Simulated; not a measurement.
Ta$_{16}$N$_{15}$O (cell with a defect)

Input file:

```
crystal:
  lattice:
    - [-4.42, 4.42, 4.42]
    - [4.42, -4.42, 4.42]
    - [4.42, 4.42, -4.42]
  atoms:
    - { symbol: Ta, position: [0.0, 0.25, 0.75] }
    - { symbol: Ta, position: [0.0, 0.5, 0.5] }
    - { symbol: Ta, position: [0.0, 0.75, 0.25] }
    - { symbol: Ta, position: [0.25, 0.0, 0.75] }
    - { symbol: Ta, position: [0.0, 0.0, 0.0] }
    - { symbol: Ta, position: [0.25, 0.25, 0.5] }
    - { symbol: Ta, position: [0.25, 0.5, 0.25] }
    - { symbol: Ta, position: [0.5, 0.75, 0.75] }
    - { symbol: Ta, position: [0.25, 0.75, 0.0] }
    - { symbol: Ta, position: [0.5, 0.0, 0.5] }
    - { symbol: Ta, position: [0.5, 0.25, 0.25] }
    - { symbol: Ta, position: [0.75, 0.5, 0.75] }
    - { symbol: Ta, position: [0.5, 0.5, 0.0] }
    - { symbol: Ta, position: [0.75, 0.75, 0.5] }
    - { symbol: Ta, position: [0.75, 0.0, 0.25] }
    - { symbol: Ta, position: [0.75, 0.25, 0.0] }
    - { symbol: "N", position: [0.5, 0.0, 0.0] }
    - { symbol: "N", position: [0.5, 0.25, 0.75] }
    - { symbol: "N", position: [0.75, 0.5, 0.25] }
    - { symbol: "N", position: [0.5, 0.5, 0.5] }
    - { symbol: "N", position: [0.75, 0.75, 0.0] }
    - { symbol: "N", position: [0.75, 0.0, 0.75] }
    - { symbol: "N", position: [0.0, 0.25, 0.25] }
    - { symbol: "N", position: [0.75, 0.25, 0.5] }
    - { symbol: "N", position: [0.0, 0.5, 0.0] }
    - { symbol: "N", position: [0.0, 0.75, 0.75] }
    - { symbol: "N", position: [0.25, 0.0, 0.25] }
    - { symbol: "N", position: [0.0, 0.0, 0.5] }
    - { symbol: "N", position: [0.25, 0.25, 0.0] }
    - { symbol: "N", position: [0.25, 0.5, 0.75] }
    - { symbol: "N", position: [0.25, 0.75, 0.5] }
    - { symbol: O, position: [0.5, 0.75, 0.25] }
scf:
  occupations: { method: gaussian, width: 0.1 }
output:
  forces: true
  stress: false
  eigenvalues: true
  write_density: true
  write_potential: true
  elf: true
  volumetric_format: npy
hamiltonian:
  xc: pbe
kpoints:
  mp_grid: { grid: [6, 6, 6] }
relax:
  f_tol: 0.01
  max_steps: 60
  cell: { stress_tol: 0.05 }
```

Run with:

```sh
dft run input.yaml --threads 4 --pin off --max-ram 10240MiB --backend cpu --events-out ev --progress --plain --runs-dir out
```

The fields are those of the relaxed geometry.

Computed without spin polarisation.

Computed with DFT PBE, scalar-relativistic, plane waves, PAW.

The density is the valence pseudo-density of a PAW calculation; it isn't the true density close to the nuclei.

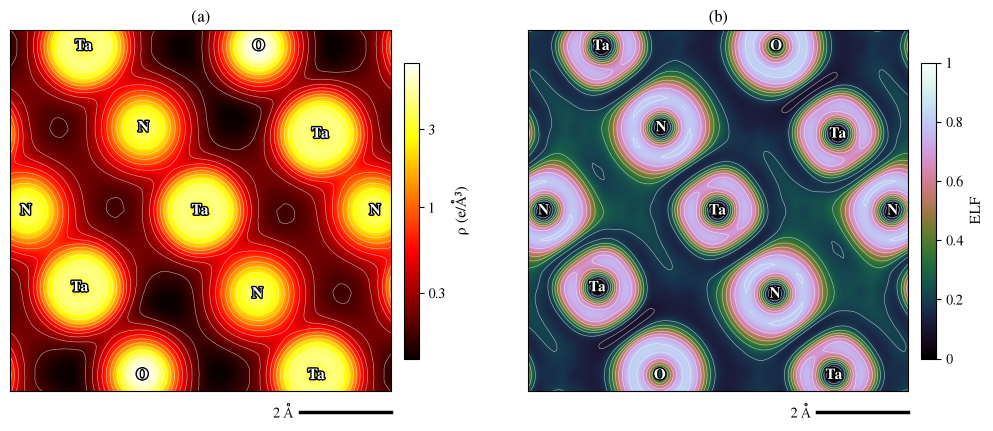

Figure 1. (a) valence charge density (pseudo); (b) electron localisation function on the (011̄) plane of the calculation cell.

Question: What does the map show?

Answer: Atoms in the plane: Ta, N and O. Ta–N (2.07 Å): the density is about 0.74 e/Å³ at the midpoint; the ELF peaks at about 0.80 in the valence shell of N, 0.6 Å from its nucleus, and is about 0.20 at the midpoint; no localised pair shows between them. Ta–O (2.36 Å): ρ at the midpoint is about 0.34 e/Å³; the ELF is about 0.10 at the midpoint (no shared electron pair shows on this line). Ta–N (2.21 Å): ρ is about 0.52 e/Å³ halfway; the ELF peaks at about 0.80 in the valence shell of N, 0.6 Å from its nucleus, and is about 0.15 at the midpoint; no shared electron pair shows on this line. Ta–Ta (3.13 Å): the density is about 0.23 e/Å³ at the midpoint; the ELF is about 0.20 at the midpoint; no localised pair shows between them. Between the atoms the lowest density in this plane is 0.12 e/Å³. The features right at Ta lie inside the PAW spheres, where the map follows smoothed inner orbitals and isn't to be read closely.

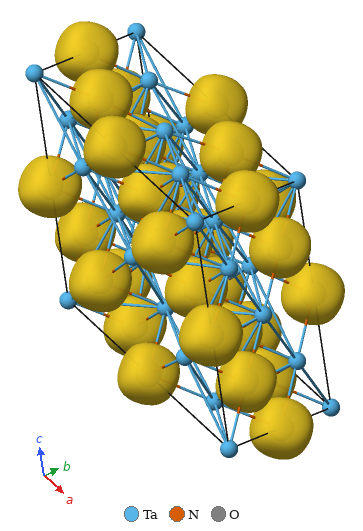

Figure 2. Isosurface of the electron localisation function at 0.6 (yellow), seen slightly off an axis. Core shells and regions of very low density are left out. Sticks mark near contacts.

Question: What do the ELF domains correspond to?

Answer: At this value the surface marks out 15 regions wrapped around N (the valence shell of each) and one region wrapped around O (its valence shell), counted in one cell of 32 atoms. Regions shared between cells count once.

Question: Metal or insulator at this level of theory?

Answer: It is metallic or semimetallic at this level of theory: no gap opens.

Timing: the PBE cell relaxation behind this (32 atoms in its input) took 76 s of wall time on 4 threads of Intel Xeon 6975P-C (Granite Rapids), with a peak memory of 2 GiB. The host was shared, so the time is rough. The program was a development build.
